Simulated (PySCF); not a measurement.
**C4H10OSi: density, localisation and related maps**

```xyz
16

C     2.4384    0.0224    0.2654
O     1.2677   -0.6700    0.5809
C     0.2065   -0.3829   -0.3131
C    -1.0799   -1.1241    0.0899
C    -2.0970    0.0310   -0.0049
Si   -0.6945    1.3211   -0.1456
H     2.8159   -0.2626   -0.7264
H     3.1766   -0.2371    1.0223
H     2.2688    1.1092    0.2701
H     0.5221   -0.6364   -1.3369
H    -1.3144   -1.9774   -0.5454
H    -0.9696   -1.4770    1.1136
H    -2.7674    0.0941    0.8490
H    -2.7158   -0.0495   -0.8971
H    -0.3879    2.0495    1.0832
H    -0.6773    2.1987   -1.3166
```

Geometry: GFN2-xTB.

These are results of B3LYP/def2-SVPD, SCF density, gas phase (PySCF 2.14.0), not measurements.

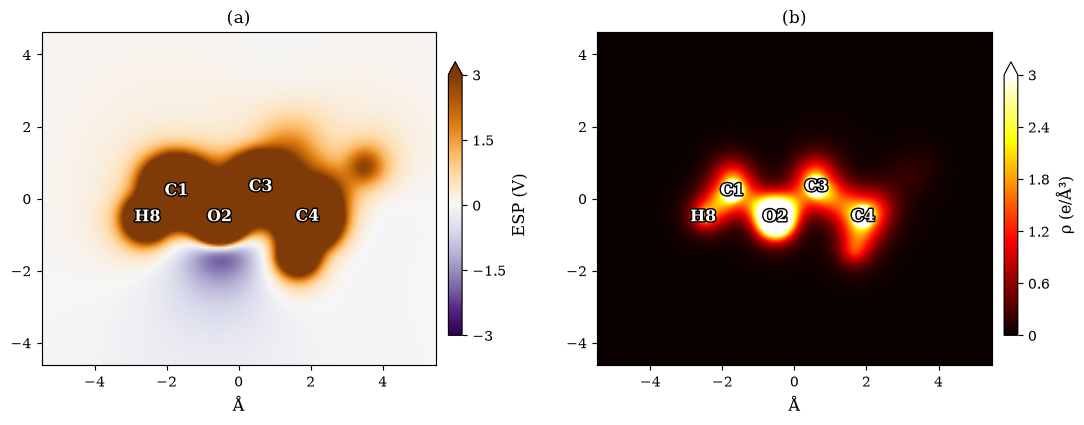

Figure 1. (a) molecular electrostatic potential; (b) electron density on the plane of atoms O2, C3 and C4.

Q: Interpret the plot.

A:
- The section cuts through C, O and H sites.
- C–O (1.40 Å): the density is about 2.1 e/Å³ at the midpoint, with its minimum of 1.8 e/Å³ about 0.5 Å from C.
- C–C (1.54 Å): ρ at the midpoint is about 1.7 e/Å³.
- C–H (1.09 Å): ρ at the midpoint is about 2 e/Å³.
- In this plane, outside the dense part of the molecule, the potential is most negative (−1.9 V) near O2.

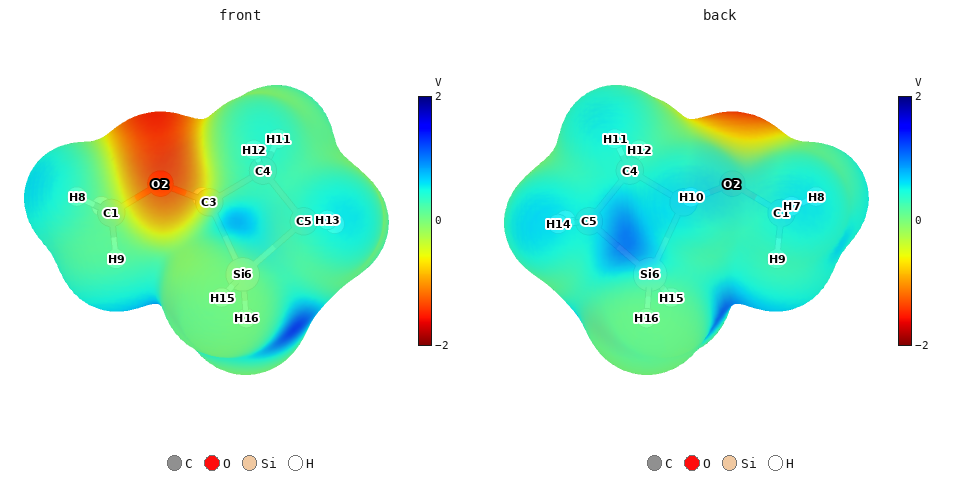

Figure 2. The molecular electrostatic potential painted on the density surface at 0.002 e/bohr³, seen from the front and from behind; the colour scale runs from red (negative) to blue (positive).

Q: Where is the surface potential most negative and most positive?

A: The most negative region (about −1.5 V) lies over O2, the most positive (about +1.1 V) over Si6. O2 is a likely acceptor of a hydrogen bond.

Run time: a run of the TDDFT B3LYP/def2-SVPD calculation behind this (16 atoms in its input) needed 35 s (wall time) on one thread of Arm Neoverse V1, with a peak memory of 0.82 GiB. The host was shared with other jobs.
